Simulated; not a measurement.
**Run report: C$_{2}$H$_{6}$Cl$_{3}$NSi, molecular dynamics (part 1 of 2)**

System: C$_{2}$H$_{6}$Cl$_{3}$NSi.
Method: RKS PBE/STO-3G.

It belongs to a series of runs on one base structure; here: dynamics from the last frame of an earlier run. Figures and captions count atoms from 1; the log counts them from 0 in places.

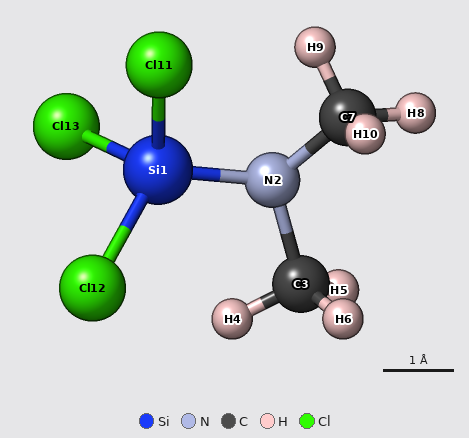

*The structure as given in the input (ball-and-stick view, seen at a tilt; atoms are numbered from 1 in the order of the input).*

Input
```yaml
crystal:
  periodic: [false, false, false]
  atoms:
    - { symbol: Si, position_ang: [-0.104921, -0.013889, 0.00929] }
    - { symbol: "N", position_ang: [-0.001981, -0.275496, 1.70983] }
    - { symbol: C, position_ang: [-1.180112, 0.45976, 2.553534] }
    - { symbol: H, position_ang: [-1.86304, 0.803042, 1.738688] }
    - { symbol: H, position_ang: [-1.744404, -0.19483, 3.293717] }
    - { symbol: H, position_ang: [-0.844243, 1.301537, 3.10015] }
    - { symbol: C, position_ang: [1.384244, -0.480008, 2.394781] }
    - { symbol: H, position_ang: [1.393801, -0.899374, 3.411496] }
    - { symbol: H, position_ang: [1.861902, -1.240546, 1.721405] }
    - { symbol: H, position_ang: [2.013469, 0.416444, 2.472904] }
    - { symbol: Cl, position_ang: [1.884301, -0.074937, -0.630852] }
    - { symbol: Cl, position_ang: [-0.900637, 1.87958, -0.679076] }
    - { symbol: Cl, position_ang: [-1.123659, -1.485309, -1.083396] }
basis:
  gaussian: { orbitals: STO-3G }
hamiltonian:
  xc: pbe
md:
  timestep: 0.5
  n_steps: 166
  ensemble: nve
  temperature: 1500.0
  initial_velocities: maxwell_boltzmann
  seed: 699309
  masses: [{ species: H, mass: 2.014 }]
```

Command:
```bash
dft run input.yaml --threads 1 --pin off --max-ram 2048MiB --backend cpu --events-out ev --progress --plain --runs-dir out
```

What the program printed
```
Engine: dft, aarch64-unknown-linux-gnu
Functional definition: PBE
  parameter kappa = 0.804
  parameter beta = 0.06672455060314922
  exchange = pbe_x(kappa = kappa, mu = beta*pi^2/3)
  correlation = pbe_c(beta = beta)
772 factors; integrals over basis functions are off by at most 1.2e-5 eV
mean field evaluation 1: about -48534.0866 eV, gradient 3.8e1 eV
mean field evaluation 2: about -48527.0464 eV, gradient 5.9e1 eV
mean field evaluation 4: about -48539.9125 eV, gradient 5.5e0 eV
mean field evaluation 8: about -48539.8929 eV, gradient 3.4e-2 eV
mean field -48539.89288940 eV, -1783.8081621645 hartree, gradient 3.6e-5 eV, S^2 0.000000; 0 other end points of the search recorded, 0 dependent functions left out
the calculation of the forces begins
reference -48539.89291833 eV, -1783.8081632274 hartree; 45, 45 occupied and 12, 12 virtual orbitals, 772 factors
md step     0: t =     0.00 fs  T =  1500.0 K  F+E_penalty+E_count = -48539.89288940 eV  E_kin = 2.132790 eV  conserved = -48537.76009942 eV  (23 SCF iters)
these checks for a lower state are left out or cut short: starts, cluster_reference, orbital_swaps, neighbouring_geometries, increment
772 factors; integrals over basis functions are off by at most 1.3e-5 eV
mean field evaluation 16: about -48539.9960 eV, gradient 9.1e-1 eV
mean field -48539.88497651 eV, -1783.8078713712 hartree, gradient 1.1e-5 eV, S^2 0.000000; 0 other end points of the search recorded, 0 dependent functions left out
the calculation of the forces begins
reference -48539.88500543 eV, -1783.8078724338 hartree; 45, 45 occupied and 12, 12 virtual orbitals, 772 factors
md step     1: t =     0.50 fs  T =  1494.6 K  F+E_penalty+E_count = -48539.88497651 eV  E_kin = 2.125103 eV  conserved = -48537.75987380 eV  (25 SCF iters)
[... from here on the SCF iterations and repeated set-up lines of each step are left out, up to the last step ...]
md step     2: t =     1.00 fs  T =  1477.5 K  F+E_penalty+E_count = -48539.86038019 eV  E_kin = 2.100737 eV  conserved = -48537.75964334 eV  (25 SCF iters)
md step     3: t =     1.50 fs  T =  1451.1 K  F+E_penalty+E_count = -48539.82261535 eV  E_kin = 2.063204 eV  conserved = -48537.75941179 eV  (25 SCF iters)
md step     4: t =     2.00 fs  T =  1418.0 K  F+E_penalty+E_count = -48539.77533983 eV  E_kin = 2.016192 eV  conserved = -48537.75914782 eV  (25 SCF iters)
md step     5: t =     2.50 fs  T =  1381.2 K  F+E_penalty+E_count = -48539.72273553 eV  E_kin = 1.963899 eV  conserved = -48537.75883670 eV  (25 SCF iters)
md step     6: t =     3.00 fs  T =  1344.1 K  F+E_penalty+E_count = -48539.66965015 eV  E_kin = 1.911137 eV  conserved = -48537.75851289 eV  (25 SCF iters)
md step     7: t =     3.50 fs  T =  1310.1 K  F+E_penalty+E_count = -48539.62106205 eV  E_kin = 1.862815 eV  conserved = -48537.75824682 eV  (25 SCF iters)
md step     8: t =     4.00 fs  T =  1282.1 K  F+E_penalty+E_count = -48539.58102855 eV  E_kin = 1.822920 eV  conserved = -48537.75810897 eV  (26 SCF iters)
md step     9: t =     4.50 fs  T =  1261.4 K  F+E_penalty+E_count = -48539.55163436 eV  E_kin = 1.793499 eV  conserved = -48537.75813499 eV  (26 SCF iters)
md step    10: t =     5.00 fs  T =  1247.7 K  F+E_penalty+E_count = -48539.53243944 eV  E_kin = 1.774117 eV  conserved = -48537.75832213 eV  (26 SCF iters)
md step    11: t =     5.50 fs  T =  1239.2 K  F+E_penalty+E_count = -48539.52057281 eV  E_kin = 1.761945 eV  conserved = -48537.75862778 eV  (26 SCF iters)
md step    12: t =     6.00 fs  T =  1232.5 K  F+E_penalty+E_count = -48539.51137153 eV  E_kin = 1.752374 eV  conserved = -48537.75899763 eV  (26 SCF iters)
md step    13: t =     6.50 fs  T =  1223.7 K  F+E_penalty+E_count = -48539.49926819 eV  E_kin = 1.739898 eV  conserved = -48537.75937055 eV  (26 SCF iters)
md step    14: t =     7.00 fs  T =  1209.1 K  F+E_penalty+E_count = -48539.47879030 eV  E_kin = 1.719108 eV  conserved = -48537.75968181 eV  (26 SCF iters)
md step    15: t =     7.50 fs  T =  1185.6 K  F+E_penalty+E_count = -48539.44565516 eV  E_kin = 1.685805 eV  conserved = -48537.75985029 eV  (26 SCF iters)
md step    16: t =     8.00 fs  T =  1152.2 K  F+E_penalty+E_count = -48539.39804415 eV  E_kin = 1.638259 eV  conserved = -48537.75978535 eV  (27 SCF iters)
md step    17: t =     8.50 fs  T =  1110.2 K  F+E_penalty+E_count = -48539.33793109 eV  E_kin = 1.578507 eV  conserved = -48537.75942449 eV  (24 SCF iters)
md step    18: t =     9.00 fs  T =  1064.2 K  F+E_penalty+E_count = -48539.27191500 eV  E_kin = 1.513130 eV  conserved = -48537.75878479 eV  (27 SCF iters)
md step    19: t =     9.50 fs  T =  1021.7 K  F+E_penalty+E_count = -48539.21069190 eV  E_kin = 1.452663 eV  conserved = -48537.75802919 eV  (25 SCF iters)
md step    20: t =    10.00 fs  T =   990.9 K  F+E_penalty+E_count = -48539.16640958 eV  E_kin = 1.408965 eV  conserved = -48537.75744489 eV  (25 SCF iters)
md step    21: t =    10.50 fs  T =   978.3 K  F+E_penalty+E_count = -48539.14831412 eV  E_kin = 1.391009 eV  conserved = -48537.75730508 eV  (25 SCF iters)
md step    22: t =    11.00 fs  T =   985.3 K  F+E_penalty+E_count = -48539.15868832 eV  E_kin = 1.400990 eV  conserved = -48537.75769861 eV  (25 SCF iters)
md step    23: t =    11.50 fs  T =  1007.9 K  F+E_penalty+E_count = -48539.19159941 eV  E_kin = 1.433146 eV  conserved = -48537.75845321 eV  (25 SCF iters)
md step    24: t =    12.00 fs  T =  1038.2 K  F+E_penalty+E_count = -48539.23547892 eV  E_kin = 1.476238 eV  conserved = -48537.75924113 eV  (25 SCF iters)
md step    25: t =    12.50 fs  T =  1067.8 K  F+E_penalty+E_count = -48539.27797860 eV  E_kin = 1.518194 eV  conserved = -48537.75978450 eV  (25 SCF iters)
md step    26: t =    13.00 fs  T =  1090.3 K  F+E_penalty+E_count = -48539.31020857 eV  E_kin = 1.550229 eV  conserved = -48537.75997927 eV  (25 SCF iters)
md step    27: t =    13.50 fs  T =  1103.2 K  F+E_penalty+E_count = -48539.32843338 eV  E_kin = 1.568535 eV  conserved = -48537.75989789 eV  (25 SCF iters)
md step    28: t =    14.00 fs  T =  1106.6 K  F+E_penalty+E_count = -48539.33318734 eV  E_kin = 1.573499 eV  conserved = -48537.75968871 eV  (25 SCF iters)
md step    29: t =    14.50 fs  T =  1102.6 K  F+E_penalty+E_count = -48539.32716360 eV  E_kin = 1.567687 eV  conserved = -48537.75947622 eV  (25 SCF iters)
md step    30: t =    15.00 fs  T =  1093.0 K  F+E_penalty+E_count = -48539.31336003 eV  E_kin = 1.554051 eV  conserved = -48537.75930912 eV  (26 SCF iters)
md step    31: t =    15.50 fs  T =  1079.7 K  F+E_penalty+E_count = -48539.29429996 eV  E_kin = 1.535134 eV  conserved = -48537.75916614 eV  (25 SCF iters)
md step    32: t =    16.00 fs  T =  1064.3 K  F+E_penalty+E_count = -48539.27227481 eV  E_kin = 1.513278 eV  conserved = -48537.75899641 eV  (25 SCF iters)
md step    33: t =    16.50 fs  T =  1048.8 K  F+E_penalty+E_count = -48539.24999110 eV  E_kin = 1.491212 eV  conserved = -48537.75877871 eV  (25 SCF iters)
md step    34: t =    17.00 fs  T =  1035.5 K  F+E_penalty+E_count = -48539.23085760 eV  E_kin = 1.472316 eV  conserved = -48537.75854140 eV  (24 SCF iters)
md step    35: t =    17.50 fs  T =  1027.0 K  F+E_penalty+E_count = -48539.21854228 eV  E_kin = 1.460188 eV  conserved = -48537.75835466 eV  (25 SCF iters)
md step    36: t =    18.00 fs  T =  1025.2 K  F+E_penalty+E_count = -48539.21592431 eV  E_kin = 1.457632 eV  conserved = -48537.75829219 eV  (25 SCF iters)
md step    37: t =    18.50 fs  T =  1030.7 K  F+E_penalty+E_count = -48539.22397463 eV  E_kin = 1.465579 eV  conserved = -48537.75839540 eV  (24 SCF iters)
md step    38: t =    19.00 fs  T =  1042.6 K  F+E_penalty+E_count = -48539.24111602 eV  E_kin = 1.482459 eV  conserved = -48537.75865674 eV  (25 SCF iters)
md step    39: t =    19.50 fs  T =  1058.0 K  F+E_penalty+E_count = -48539.26333126 eV  E_kin = 1.504307 eV  conserved = -48537.75902377 eV  (24 SCF iters)
md step    40: t =    20.00 fs  T =  1072.9 K  F+E_penalty+E_count = -48539.28494169 eV  E_kin = 1.525517 eV  conserved = -48537.75942492 eV  (24 SCF iters)
md step    41: t =    20.50 fs  T =  1083.1 K  F+E_penalty+E_count = -48539.29974235 eV  E_kin = 1.539958 eV  conserved = -48537.75978441 eV  (25 SCF iters)
md step    42: t =    21.00 fs  T =  1084.6 K  F+E_penalty+E_count = -48539.30222526 eV  E_kin = 1.542194 eV  conserved = -48537.76003090 eV  (24 SCF iters)
md step    43: t =    21.50 fs  T =  1075.1 K  F+E_penalty+E_count = -48539.28874342 eV  E_kin = 1.528645 eV  conserved = -48537.76009793 eV  (24 SCF iters)
md step    44: t =    22.00 fs  T =  1054.0 K  F+E_penalty+E_count = -48539.25857177 eV  E_kin = 1.498642 eV  conserved = -48537.75992947 eV  (24 SCF iters)
md step    45: t =    22.50 fs  T =  1023.5 K  F+E_penalty+E_count = -48539.21474914 eV  E_kin = 1.455246 eV  conserved = -48537.75950283 eV  (24 SCF iters)
md step    46: t =    23.00 fs  T =   988.5 K  F+E_penalty+E_count = -48539.16435199 eV  E_kin = 1.405489 eV  conserved = -48537.75886258 eV  (25 SCF iters)
md step    47: t =    23.50 fs  T =   956.2 K  F+E_penalty+E_count = -48539.11767786 eV  E_kin = 1.359528 eV  conserved = -48537.75815021 eV  (26 SCF iters)
md step    48: t =    24.00 fs  T =   934.3 K  F+E_penalty+E_count = -48539.08598373 eV  E_kin = 1.328400 eV  conserved = -48537.75758356 eV  (26 SCF iters)
md step    49: t =    24.50 fs  T =   928.9 K  F+E_penalty+E_count = -48539.07816985 eV  E_kin = 1.320807 eV  conserved = -48537.75736239 eV  (26 SCF iters)
md step    50: t =    25.00 fs  T =   942.6 K  F+E_penalty+E_count = -48539.09778254 eV  E_kin = 1.340227 eV  conserved = -48537.75755514 eV  (25 SCF iters)
md step    51: t =    25.50 fs  T =   973.3 K  F+E_penalty+E_count = -48539.14199645 eV  E_kin = 1.383948 eV  conserved = -48537.75804856 eV  (25 SCF iters)
md step    52: t =    26.00 fs  T =  1016.0 K  F+E_penalty+E_count = -48539.20328817 eV  E_kin = 1.444676 eV  conserved = -48537.75861228 eV  (25 SCF iters)
md step    53: t =    26.50 fs  T =  1064.7 K  F+E_penalty+E_count = -48539.27285248 eV  E_kin = 1.513817 eV  conserved = -48537.75903584 eV  (25 SCF iters)
md step    54: t =    27.00 fs  T =  1114.4 K  F+E_penalty+E_count = -48539.34378204 eV  E_kin = 1.584551 eV  conserved = -48537.75923065 eV  (25 SCF iters)
md step    55: t =    27.50 fs  T =  1162.7 K  F+E_penalty+E_count = -48539.41244161 eV  E_kin = 1.653187 eV  conserved = -48537.75925425 eV  (25 SCF iters)
md step    56: t =    28.00 fs  T =  1208.6 K  F+E_penalty+E_count = -48539.47772608 eV  E_kin = 1.718485 eV  conserved = -48537.75924096 eV  (26 SCF iters)
md step    57: t =    28.50 fs  T =  1251.8 K  F+E_penalty+E_count = -48539.53914262 eV  E_kin = 1.779836 eV  conserved = -48537.75930699 eV  (24 SCF iters)
md step    58: t =    29.00 fs  T =  1291.0 K  F+E_penalty+E_count = -48539.59510270 eV  E_kin = 1.835618 eV  conserved = -48537.75948509 eV  (26 SCF iters)
md step    59: t =    29.50 fs  T =  1324.1 K  F+E_penalty+E_count = -48539.64243890 eV  E_kin = 1.882729 eV  conserved = -48537.75971020 eV  (26 SCF iters)
md step    60: t =    30.00 fs  T =  1348.6 K  F+E_penalty+E_count = -48539.67733508 eV  E_kin = 1.917467 eV  conserved = -48537.75986762 eV  (25 SCF iters)
md step    61: t =    30.50 fs  T =  1362.4 K  F+E_penalty+E_count = -48539.69700599 eV  E_kin = 1.937142 eV  conserved = -48537.75986354 eV  (25 SCF iters)
md step    62: t =    31.00 fs  T =  1365.4 K  F+E_penalty+E_count = -48539.70110401 eV  E_kin = 1.941429 eV  conserved = -48537.75967490 eV  (25 SCF iters)
md step    63: t =    31.50 fs  T =  1359.3 K  F+E_penalty+E_count = -48539.69208353 eV  E_kin = 1.932724 eV  conserved = -48537.75935979 eV  (25 SCF iters)
md step    64: t =    32.00 fs  T =  1347.1 K  F+E_penalty+E_count = -48539.67436577 eV  E_kin = 1.915340 eV  conserved = -48537.75902565 eV  (25 SCF iters)
md step    65: t =    32.50 fs  T =  1332.0 K  F+E_penalty+E_count = -48539.65275847 eV  E_kin = 1.893980 eV  conserved = -48537.75877885 eV  (25 SCF iters)
md step    66: t =    33.00 fs  T =  1316.7 K  F+E_penalty+E_count = -48539.63087126 eV  E_kin = 1.872191 eV  conserved = -48537.75868072 eV  (24 SCF iters)
md step    67: t =    33.50 fs  T =  1302.1 K  F+E_penalty+E_count = -48539.61017838 eV  E_kin = 1.851449 eV  conserved = -48537.75872940 eV  (24 SCF iters)
md step    68: t =    34.00 fs  T =  1287.9 K  F+E_penalty+E_count = -48539.59002154 eV  E_kin = 1.831153 eV  conserved = -48537.75886885 eV  (24 SCF iters)
md step    69: t =    34.50 fs  T =  1272.6 K  F+E_penalty+E_count = -48539.56843653 eV  E_kin = 1.809422 eV  conserved = -48537.75901423 eV  (24 SCF iters)
md step    70: t =    35.00 fs  T =  1254.9 K  F+E_penalty+E_count = -48539.54341540 eV  E_kin = 1.784333 eV  conserved = -48537.75908279 eV  (25 SCF iters)
md step    71: t =    35.50 fs  T =  1234.4 K  F+E_penalty+E_count = -48539.51414407 eV  E_kin = 1.755124 eV  conserved = -48537.75901969 eV  (25 SCF iters)
md step    72: t =    36.00 fs  T =  1211.8 K  F+E_penalty+E_count = -48539.48183162 eV  E_kin = 1.723018 eV  conserved = -48537.75881376 eV  (25 SCF iters)
md step    73: t =    36.50 fs  T =  1189.5 K  F+E_penalty+E_count = -48539.44987127 eV  E_kin = 1.691368 eV  conserved = -48537.75850313 eV  (26 SCF iters)
md step    74: t =    37.00 fs  T =  1171.0 K  F+E_penalty+E_count = -48539.42320440 eV  E_kin = 1.665026 eV  conserved = -48537.75817888 eV  (26 SCF iters)
md step    75: t =    37.50 fs  T =  1159.7 K  F+E_penalty+E_count = -48539.40690895 eV  E_kin = 1.648947 eV  conserved = -48537.75796240 eV  (26 SCF iters)
md step    76: t =    38.00 fs  T =  1157.9 K  F+E_penalty+E_count = -48539.40435811 eV  E_kin = 1.646397 eV  conserved = -48537.75796145 eV  (26 SCF iters)
md step    77: t =    38.50 fs  T =  1165.7 K  F+E_penalty+E_count = -48539.41562666 eV  E_kin = 1.657408 eV  conserved = -48537.75821826 eV  (25 SCF iters)
md step    78: t =    39.00 fs  T =  1180.3 K  F+E_penalty+E_count = -48539.43693915 eV  E_kin = 1.678273 eV  conserved = -48537.75866630 eV  (26 SCF iters)
md step    79: t =    39.50 fs  T =  1197.4 K  F+E_penalty+E_count = -48539.46168361 eV  E_kin = 1.702534 eV  conserved = -48537.75914978 eV  (26 SCF iters)
md step    80: t =    40.00 fs  T =  1212.0 K  F+E_penalty+E_count = -48539.48277003 eV  E_kin = 1.723282 eV  conserved = -48537.75948754 eV  (26 SCF iters)
md step    81: t =    40.50 fs  T =  1220.8 K  F+E_penalty+E_count = -48539.49540585 eV  E_kin = 1.735862 eV  conserved = -48537.75954340 eV  (26 SCF iters)
md step    82: t =    41.00 fs  T =  1223.6 K  F+E_penalty+E_count = -48539.49908726 eV  E_kin = 1.739785 eV  conserved = -48537.75930211 eV  (26 SCF iters)
md step    83: t =    41.50 fs  T =  1223.0 K  F+E_penalty+E_count = -48539.49778117 eV  E_kin = 1.738897 eV  conserved = -48537.75888404 eV  (26 SCF iters)
md step    84: t =    42.00 fs  T =  1223.4 K  F+E_penalty+E_count = -48539.49806556 eV  E_kin = 1.739566 eV  conserved = -48537.75849938 eV  (26 SCF iters)
md step    85: t =    42.50 fs  T =  1229.1 K  F+E_penalty+E_count = -48539.50595461 eV  E_kin = 1.747610 eV  conserved = -48537.75834459 eV  (27 SCF iters)
md step    86: t =    43.00 fs  T =  1241.6 K  F+E_penalty+E_count = -48539.52393340 eV  E_kin = 1.765434 eV  conserved = -48537.75849951 eV  (27 SCF iters)
md step    87: t =    43.50 fs  T =  1259.5 K  F+E_penalty+E_count = -48539.54973959 eV  E_kin = 1.790855 eV  conserved = -48537.75888441 eV  (27 SCF iters)
md step    88: t =    44.00 fs  T =  1278.7 K  F+E_penalty+E_count = -48539.57751185 eV  E_kin = 1.818199 eV  conserved = -48537.75931281 eV  (27 SCF iters)
md step    89: t =    44.50 fs  T =  1294.8 K  F+E_penalty+E_count = -48539.60055793 eV  E_kin = 1.840962 eV  conserved = -48537.75959635 eV  (27 SCF iters)
md step    90: t =    45.00 fs  T =  1304.3 K  F+E_penalty+E_count = -48539.61418065 eV  E_kin = 1.854540 eV  conserved = -48537.75964026 eV  (27 SCF iters)
md step    91: t =    45.50 fs  T =  1306.5 K  F+E_penalty+E_count = -48539.61717958 eV  E_kin = 1.857712 eV  conserved = -48537.75946718 eV  (27 SCF iters)
md step    92: t =    46.00 fs  T =  1302.8 K  F+E_penalty+E_count = -48539.61160092 eV  E_kin = 1.852416 eV  conserved = -48537.75918535 eV  (27 SCF iters)
md step    93: t =    46.50 fs  T =  1295.7 K  F+E_penalty+E_count = -48539.60121496 eV  E_kin = 1.842297 eV  conserved = -48537.75891787 eV  (27 SCF iters)
md step    94: t =    47.00 fs  T =  1287.7 K  F+E_penalty+E_count = -48539.58969505 eV  E_kin = 1.830946 eV  conserved = -48537.75874891 eV  (27 SCF iters)
md step    95: t =    47.50 fs  T =  1280.5 K  F+E_penalty+E_count = -48539.57934383 eV  E_kin = 1.820647 eV  conserved = -48537.75869724 eV  (27 SCF iters)
md step    96: t =    48.00 fs  T =  1274.4 K  F+E_penalty+E_count = -48539.57078581 eV  E_kin = 1.812064 eV  conserved = -48537.75872221 eV  (26 SCF iters)
md step    97: t =    48.50 fs  T =  1269.3 K  F+E_penalty+E_count = -48539.56354254 eV  E_kin = 1.804789 eV  conserved = -48537.75875376 eV  (27 SCF iters)
md step    98: t =    49.00 fs  T =  1264.8 K  F+E_penalty+E_count = -48539.55705898 eV  E_kin = 1.798330 eV  conserved = -48537.75872944 eV  (26 SCF iters)
md step    99: t =    49.50 fs  T =  1261.0 K  F+E_penalty+E_count = -48539.55164834 eV  E_kin = 1.793030 eV  conserved = -48537.75861861 eV  (26 SCF iters)
md step   100: t =    50.00 fs  T =  1259.3 K  F+E_penalty+E_count = -48539.54894415 eV  E_kin = 1.790514 eV  conserved = -48537.75843039 eV  (25 SCF iters)
md step   101: t =    50.50 fs  T =  1261.3 K  F+E_penalty+E_count = -48539.55169498 eV  E_kin = 1.793462 eV  conserved = -48537.75823284 eV  (25 SCF iters)
md step   102: t =    51.00 fs  T =  1269.3 K  F+E_penalty+E_count = -48539.56286599 eV  E_kin = 1.804762 eV  conserved = -48537.75810379 eV  (25 SCF iters)
md step   103: t =    51.50 fs  T =  1284.4 K  F+E_penalty+E_count = -48539.58441466 eV  E_kin = 1.826289 eV  conserved = -48537.75812537 eV  (25 SCF iters)
md step   104: t =    52.00 fs  T =  1306.5 K  F+E_penalty+E_count = -48539.61607020 eV  E_kin = 1.857728 eV  conserved = -48537.75834202 eV  (25 SCF iters)
md step   105: t =    52.50 fs  T =  1333.4 K  F+E_penalty+E_count = -48539.65464352 eV  E_kin = 1.895902 eV  conserved = -48537.75874141 eV  (25 SCF iters)
md step   106: t =    53.00 fs  T =  1360.9 K  F+E_penalty+E_count = -48539.69424841 eV  E_kin = 1.935002 eV  conserved = -48537.75924642 eV  (25 SCF iters)
md step   107: t =    53.50 fs  T =  1384.0 K  F+E_penalty+E_count = -48539.72758796 eV  E_kin = 1.967881 eV  conserved = -48537.75970674 eV  (25 SCF iters)
md step   108: t =    54.00 fs  T =  1398.3 K  F+E_penalty+E_count = -48539.74818704 eV  E_kin = 1.988233 eV  conserved = -48537.75995369 eV  (25 SCF iters)
md step   109: t =    54.50 fs  T =  1401.7 K  F+E_penalty+E_count = -48539.75292260 eV  E_kin = 1.993060 eV  conserved = -48537.75986300 eV  (25 SCF iters)
md step   110: t =    55.00 fs  T =  1395.7 K  F+E_penalty+E_count = -48539.74387470 eV  E_kin = 1.984472 eV  conserved = -48537.75940240 eV  (25 SCF iters)
md step   111: t =    55.50 fs  T =  1385.4 K  F+E_penalty+E_count = -48539.72850270 eV  E_kin = 1.969780 eV  conserved = -48537.75872240 eV  (25 SCF iters)
md step   112: t =    56.00 fs  T =  1377.9 K  F+E_penalty+E_count = -48539.71734160 eV  E_kin = 1.959238 eV  conserved = -48537.75810385 eV  (25 SCF iters)
md step   113: t =    56.50 fs  T =  1379.8 K  F+E_penalty+E_count = -48539.71975489 eV  E_kin = 1.961905 eV  conserved = -48537.75784976 eV  (25 SCF iters)
md step   114: t =    57.00 fs  T =  1393.5 K  F+E_penalty+E_count = -48539.73945271 eV  E_kin = 1.981332 eV  conserved = -48537.75812072 eV  (25 SCF iters)
md step   115: t =    57.50 fs  T =  1416.0 K  F+E_penalty+E_count = -48539.77212859 eV  E_kin = 2.013289 eV  conserved = -48537.75883945 eV  (24 SCF iters)
md step   116: t =    58.00 fs  T =  1439.6 K  F+E_penalty+E_count = -48539.80660118 eV  E_kin = 2.046866 eV  conserved = -48537.75973491 eV  (24 SCF iters)
md step   117: t =    58.50 fs  T =  1454.7 K  F+E_penalty+E_count = -48539.82885856 eV  E_kin = 2.068370 eV  conserved = -48537.76048881 eV  (24 SCF iters)
md step   118: t =    59.00 fs  T =  1453.0 K  F+E_penalty+E_count = -48539.82685891 eV  E_kin = 2.065984 eV  conserved = -48537.76087498 eV  (24 SCF iters)
```

Run time: the PBE/STO-3G dynamics run behind this (13 atoms in its input) needed 12 min (wall time) on one thread of Arm Neoverse V1, with a peak memory of 0.11 GiB. The host was shared, so the time is rough. The program was a development build.
